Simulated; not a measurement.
## Geometry relaxation, with input and output: CmP$_{2}$ (part 2 of 2)

CmP$_{2}$ (P-3m1, 3 atoms in the cell); DFT PBEsol, scalar-relativistic, plane waves, PAW, spin-polarised; cutoff 420 eV, 8×8×4 k-mesh, Gaussian smearing of 0.05 eV, collinear spins. The structure was built on a prototype by a generator; it need not be a known phase.

Geometry of the input (Å; fractional positions):
```
4.1929  -0.0000  0.0000
-2.0964  3.6311  0.0000
0.0000  0.0000  7.9375
Cm 0.0000  0.0000  0.0000
P  0.3333  0.6667  0.1379
P  0.6667  0.3333  0.8621
```

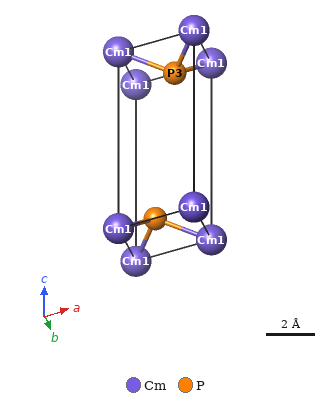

*The geometry at step 2 of the log (ball-and-stick view of the cell of the calculation, seen at an oblique angle; atoms are numbered from 1 in the order of the input).*

### Output, continued
```
SCF iter   1: F=—  HF=-17473.392773 eV  |F-HF|=—  |Δ(HF+E_count)|=         —  Δρ=2.26e-4 (↑2.26e-4 ↓1.68e-4)  dr2=9.61e-5  dr2_m=2.39e-5  M=5.394 μB ∫|m|=6.984 μB  β_m=0.30  ethr=3.48e-7  ⟨swp⟩=3.1  Hψ=9959  notcnv=0
preconditioner: auto → LDOS  [metal: Δε(μ)=0.032 eV  Ē_g=9.524 eV  σ=0.050 eV  W_gap=0.32  n_scr=22 (ndim 8)  ℏωp=17.2 eV  f_vac=0.332  D(μ)=3.76/eV (n_scr^D=36)]
spin=Collinear: LDOS preconditioning applied to the charge; magnetization (m = ρ↑ − ρ↓) channel mixes plain (no charge-response kernel on spin).
SCF iter   2: F=—  HF=-17473.392776 eV  |F-HF|=—  |Δ(HF+E_count)|=   3.57e-6  Δρ=1.62e-4 (↑1.62e-4 ↓1.25e-4)  dr2=6.00e-5  dr2_m=1.22e-5  M=5.394 μB ∫|m|=6.984 μB  β_m=0.63  ethr=3.43e-7  ⟨swp⟩=1.0  Hψ=1540  notcnv=0
SCF iter   3: F=—  HF=-17473.392780 eV  |F-HF|=—  |Δ(HF+E_count)|=   4.32e-6  Δρ=3.21e-5 (↑3.21e-5 ↓2.65e-5)  dr2=6.65e-6  dr2_m=3.58e-8  M=5.395 μB ∫|m|=6.984 μB  β_m=0.65  ethr=2.14e-7  ⟨swp⟩=1.5  Hψ=1575  notcnv=0
SCF iter   4: F=—  HF=-17473.392779 eV  |F-HF|=—  |Δ(HF+E_count)|=   1.23e-6  Δρ=1.01e-5 (↑1.01e-5 ↓9.99e-6)  dr2=2.24e-7  dr2_m=7.62e-8  M=5.395 μB ∫|m|=6.983 μB  β_m=0.79  ethr=2.37e-8  ⟨swp⟩=2.3  Hψ=2487  notcnv=0
SCF iter   5: F=—  HF=-17473.392779 eV  |F-HF|=—  |Δ(HF+E_count)|=   9.31e-8  Δρ=3.75e-6 (↑3.75e-6 ↓2.96e-6)  dr2=5.44e-8  dr2_m=4.31e-10  M=5.395 μB ∫|m|=6.983 μB  β_m=0.81  ethr=7.99e-10  ⟨swp⟩=2.3  Hψ=2431  notcnv=0
SCF iter   6: F=-17473.392779 eV  HF=-17473.392779 eV  |F-HF|=2.22e-10  |Δ(HF+E_count)|=   7.43e-9  Δρ=4.96e-7 (↑4.96e-7 ↓4.60e-7)  dr2=7.69e-10  dr2_m=1.46e-10  M=5.395 μB ∫|m|=6.983 μB  ethr=2.26e-11  ⟨swp⟩=4.3  Hψ=6850  notcnv=0
SCF 3 converged in 6 iterations: F = -17473.392779 eV  dr2 = 7.69e-10
relax step   3: F+E_penalty+E_count = -17473.39277931 eV  Δ(F+E_penalty+E_count) = -1.571e-4 eV  max|allowed force component| = 6.111e-3 eV/Å  Δτ_max = 0.0002 Å  P = -0.110 GPa  Ω = 120.848 Å³  energy of the carried Pulay correction = +2.362e-17 eV  fix = [volume]  reactions: volume -0.110 GPa  (6 SCF iters, dr2 threshold 6.34e-9 eV, accepted)
Initial wavefunctions: pseudopotential atomic-orbital guess (no wavefunctions were taken with the density)
iter 1 solved again at ethr=2.49e-7 eV; its pass at ethr=3.10e-3 eV (dr2=6.96e-5 eV) is discarded
SCF iter   1: F=—  HF=-17473.392779 eV  |F-HF|=—  |Δ(HF+E_count)|=         —  Δρ=3.40e-6 (↑3.24e-6 ↓3.40e-6)  dr2=2.83e-9  dr2_m=7.33e-9  M=5.395 μB ∫|m|=6.983 μB  β_m=0.30  ethr=2.49e-7  ⟨swp⟩=4.1  Hψ=13782  notcnv=0
eigensolver tolerance schedule: the retry pair's looser diagonalisation over-reported the residual by 24622.11 of it (diagonalisation noise at an unbounded share of the residual, at the tolerance the schedule requests for it); recorded, not acted on — ethr = c·dr2/N_el stays at c = 1.0e-1
preconditioner: auto → LDOS  [metal: Δε(μ)=0.032 eV  Ē_g=9.523 eV  σ=0.050 eV  W_gap=0.33  n_scr=22 (ndim 8)  ℏωp=17.2 eV  f_vac=0.331  D(μ)=3.74/eV (n_scr^D=36)]
spin=Collinear: LDOS preconditioning applied to the charge; magnetization (m = ρ↑ − ρ↓) channel mixes plain (no charge-response kernel on spin).
SCF iter   2: F=—  HF=-17473.392778 eV  |F-HF|=—  |Δ(HF+E_count)|=   9.55e-7  Δρ=2.50e-6 (↑2.31e-6 ↓2.50e-6)  dr2=1.31e-9  dr2_m=4.11e-9  M=5.395 μB ∫|m|=6.983 μB  β_m=0.64  ethr=1.01e-11  ⟨swp⟩=4.3  Hψ=4147  notcnv=0
SCF iter   3: F=—  HF=-17473.392778 eV  |F-HF|=—  |Δ(HF+E_count)|=   9.62e-8  Δρ=5.45e-7 (↑5.45e-7 ↓4.75e-7)  dr2=5.94e-10  dr2_m=9.81e-11  M=5.395 μB ∫|m|=6.983 μB  β_m=0.59  ethr=4.69e-12  ⟨swp⟩=2.0  Hψ=2531  notcnv=0
SCF iter   4: F=—  HF=-17473.392778 eV  |F-HF|=—  |Δ(HF+E_count)|=  9.06e-10  Δρ=2.65e-7 (↑2.53e-7 ↓2.65e-7)  dr2=2.83e-10  dr2_m=1.09e-11  M=5.395 μB ∫|m|=6.983 μB  β_m=0.80  ethr=2.12e-12  ⟨swp⟩=2.4  Hψ=2292  notcnv=0
SCF iter   5: F=-17473.392778 eV  HF=-17473.392778 eV  |F-HF|=3.27e-11  |Δ(HF+E_count)|=  1.46e-11  Δρ=7.34e-8 (↑5.86e-8 ↓7.34e-8)  dr2=3.94e-11  dr2_m=4.45e-13  M=5.395 μB ∫|m|=6.983 μB  ethr=1.00e-12  ⟨swp⟩=4.3  Hψ=6675  notcnv=0
SCF 4 converged in 5 iterations: F = -17473.392778 eV  dr2 = 3.94e-11
relax step   4: F+E_penalty+E_count = -17473.39277797 eV  Δ(F+E_penalty+E_count) = +1.343e-6 eV  max|allowed force component| = 6.103e-3 eV/Å  Δτ_max = 0.0000 Å  P = -0.110 GPa  Ω = 120.848 Å³  fix = [volume]  reactions: volume -0.110 GPa  stress off target by 5.66e-2 GPa on what of the cell is left free  SCF on the basis re-selected at this cell (its energy is not comparable with the rows above)  (5 SCF iters)
basis re-selected at this cell: Δ(F+E_penalty+E_count) = +1.343e-6 eV, ΔP = -0.000 GPa vs the last step (what re-selecting the basis moved, of the pressure what is left beyond the Pulay correction that the steps carried, after the strain that the cell walked since its last selection, with what the two solves' SCF thresholds leave and, on support functions, any second-order correction that the steps lacked; it is no measure of the basis error at this ecutwfc). This SCF's stress stands 5.66e-2 GPa from its target on what of the cell is left free (relax.cell.stress_tol is 1.00e-1 GPa) and its largest allowed force component is 6.10e-3 eV/Å (relax.f_tol is 1.00e-2 eV/Å): within both
SCF converged after 5 iterations
Magnetization: 5.3947 μB (16.6973 up, 11.3027 down)
Absolute magnetization: 6.9834 μB (∫|ρ↑−ρ↓|, with the PAW one-centre terms)
Spin contamination: 0.7028 ħ² per cell (⟨S²⟩ above its minimum at these occupations)
Per-site moments (μB) at R_I (Å): [(5.924280481778666, 1.0968905854747295), (-0.2862027605354444, 1.0968905854747295), (-0.28620276053544413, 1.0968905854747295)]
Free energy (F): -17473.392778 eV
Harris-Foulkes:  -17473.392778 eV  (|F-HF|=3.27e-11)
Internal energy: -17473.388105 eV  (E = F + TS)
E sigma→0 (E₀):  -17473.390441 eV
Entropy (-TS):   -0.004673 eV (-1.558 meV/atom)
Fermi energy:    3.007623 eV
--- Per-component energies (eV) ---
  E_band       = -191.556789
  E_kinetic    = 502.058236
  E_local      = -4499.791779  (includes V_loc(G=0)·N_el)
  E_nonlocal   = 843.108690
  E_hartree    = 1881.544968
  E_xc         = -297.491794
  E_vxc        = -313.896102  (∫ρ·V_xc dr)
  E_paw        = -14809.054451  (= ΣΔE_a)
  E_vpaw       = -486.126162  (= ΣTr[D̂ρ^β])
  E_aug_tail   = 0.000008  (compensation charges beyond the density's cutoff)
  E_ewald      = -1094.105813
  E_core_change = 0.343831  (= ΣΔE_core)
  E_smearing   = -0.004673  (= −TS)
  E_closure    = 0.000000  (closes the sum)
  Σ components = -17473.392778   (vs F -17473.392778, Δ=0.00e0)
--- Forces (eV/Å), atoms counted from 1 ---
  atom   1  Cm     0.00000000     0.00000000     0.00000000
  atom   2  P      0.00000000    -0.00000000    -0.00610316
  atom   3  P     -0.00000000     0.00000000     0.00610316
  max |Σ_I F_I| component: 9.25e-18 eV/Å
--- Stress (GPa, compression-positive) ---
       -0.137873       0.000000      -0.000000
        0.000000      -0.137873       0.000000
       -0.000000       0.000000      -0.053027
  P = ⅓ Tr σ = -0.1096 GPa (-1.096 kbar)
--- Band table (eV; the first three rows and the last of 70) ---
  k-point 0 ↑: bands = ["-47.5023", "-17.5883", "-17.5215", "-17.5215", "-7.2161", "-4.7109", "0.5169", "0.5169", "0.8806", "0.8970", "0.8970", "0.9234", "1.3254", "1.3254", "1.3266", "1.3724", "4.5006", "5.1675", "5.1675", "5.8957", "5.8957", "7.2769"]
  k-point 1 ↑: bands = ["-47.5024", "-17.5883", "-17.5215", "-17.5215", "-7.2151", "-4.7145", "0.5170", "0.5170", "0.8663", "0.8970", "0.8970", "0.9697", "1.3235", "1.3254", "1.3254", "1.3724", "4.3996", "5.1663", "5.1663", "5.8945", "5.8945", "7.2956"]
  k-point 2 ↑: bands = ["-47.5024", "-17.5883", "-17.5215", "-17.5215", "-7.2140", "-4.7181", "0.5171", "0.5171", "0.8603", "0.8969", "0.8969", "1.0093", "1.3195", "1.3254", "1.3254", "1.3724", "4.3029", "5.1652", "5.1652", "5.8933", "5.8933", "7.3096"]
  k-point 34 ↓: bands = ["-44.1922", "-15.6617", "-15.5043", "-15.1710", "-5.6931", "-5.3440", "0.0833", "1.2086", "1.2157", "2.5356", "2.8518", "2.9646", "4.5480", "4.5619", "4.6595", "4.8781", "4.9512", "5.0095", "5.2573", "6.8527", "8.4534", "8.5295"]
--- Relaxed structure (3 steps of the walk, 3 accepted, 1 SCFs on fresh bases) ---
  F+E_penalty+E_count = -17473.39277797 eV   max|allowed force component| = 6.103e-3 eV/Å   (the final SCF, on the basis selected at the relaxed cell)
  cell:  # Å, volume = 120.8484 Å³
    - [4.183974585076695, -1.0750598121251764e-10, 2.8624789480705216e-19]
    - [-2.0919872924452445, 3.6234282795186274, 2.862478948070505e-19]
    - [5.418925417860899e-19, 9.3858541456045e-19, 7.97135750717221]
  atoms:
    - { symbol: Cm, position: [-9.529186999965953e-35, -1.9309571546865247e-34, 0.0] }
    - { symbol: P, position: [0.33333333333333326, 0.6666666666666665, 0.13945471122227193] }
    - { symbol: P, position: [0.6666666666666667, 0.3333333333333333, 0.8605452887777281] }
--- Löwdin populations: 3 sites ---
  site symbol       q [e]    m [muB]
     0     Cm     18.2935     6.3203
     1      P      4.8061    -0.4660
     2      P      4.8061    -0.4660
  spilling = 0.003367 (of n_electrons = 28.000000)
```

### File populations.tsv
```
# site	symbol	l	j	q_up	q_dn
# orbitals = lowdin
# n_electrons = 28.000000
# spilling = 0.003367
# projection_atom_Cm: [Xe 4f14 5d10] 5f7 6s2 6p6 6d1 7s2
0	Cm	0_6S	-	0.977182	0.980459
0	Cm	0_7S	-	0.290575	0.256676
0	Cm	1_6P	-	2.955797	2.963470
0	Cm	2_6D	-	1.369200	1.256893
0	Cm	3_5F	-	6.714144	0.529085
1	P	0_3S	-	0.763238	0.777208
1	P	1_3P	-	1.406804	1.858877
2	P	0_3S	-	0.763238	0.777208
2	P	1_3P	-	1.406804	1.858877
```

### Trajectory as extended XYZ (Å, eV, eV/Å), 4 frames, from step=1 to step=4
```
3
Lattice="4.1929 0.0000 0.0000 -2.0964 3.6311 0.0000 0.0000 0.0000 7.9375" Properties=species:S:1:pos:R:3:forces:R:3 step=1 energy=-17473.39222 pressure_GPa=-0.03
Cm    0.0000    0.0000    0.0000    0.0000   0.0000   0.0000
P     0.0000    2.4208    1.0947    0.0000   0.0000   0.0258
P     2.0964    1.2104    6.8428    0.0000   0.0000  -0.0258
3
Lattice="4.1881 0.0000 0.0000 -2.0940 3.6270 0.0000 0.0000 0.0000 7.9557" Properties=species:S:1:pos:R:3:forces:R:3 step=2 energy=-17473.39262 pressure_GPa=-0.15
Cm    0.0000    0.0000    0.0000    0.0000   0.0000   0.0000
P     0.0000    2.4180    1.1093    0.0000   0.0000  -0.0101
P     2.0940    1.2090    6.8464    0.0000   0.0000   0.0101
3
Lattice="4.1840 0.0000 0.0000 -2.0920 3.6234 0.0000 0.0000 0.0000 7.9714" Properties=species:S:1:pos:R:3:forces:R:3 step=3 energy=-17473.39278 pressure_GPa=-0.11
Cm    0.0000    0.0000    0.0000    0.0000   0.0000   0.0000
P     0.0000    2.4156    1.1116    0.0000   0.0000  -0.0061
P     2.0920    1.2078    6.8597    0.0000   0.0000   0.0061
3
Lattice="4.1840 0.0000 0.0000 -2.0920 3.6234 0.0000 0.0000 0.0000 7.9714" Properties=species:S:1:pos:R:3:forces:R:3 step=4 energy=-17473.39278 pressure_GPa=-0.11
Cm    0.0000    0.0000    0.0000    0.0000   0.0000   0.0000
P     0.0000    2.4156    1.1116    0.0000   0.0000  -0.0061
P     2.0920    1.2078    6.8597    0.0000   0.0000   0.0061
```

### Results in brief

```tsv
quantity	value
outcome	converged
space group (tolerance 0.01 Å)	P-3m1 (164)
electrons treated	28
free energy	−17473.3928 eV
Fermi energy	3.008 eV
gap on the k-point mesh	none (metallic)
net moment of the cell	5.39 μB
integrated absolute moment	6.98 μB
pressure	−0.11 GPa
final volume	120.85 Å³
largest force (length of the vector) at the end	0.006 eV/Å
final cell	a = 4.184 Å, b = 4.184 Å, c = 7.971 Å, α = 90.00°, β = 90.00°, γ = 120.00°
hardware	4 threads of an Arm (aarch64) CPU, shared host
wall time	14 s (CPU time 54 s)
peak memory	0.54 GiB
```

### Notes

The electronic state found may not be the lowest one. Spin–orbit coupling is left out, which matters for Cm.
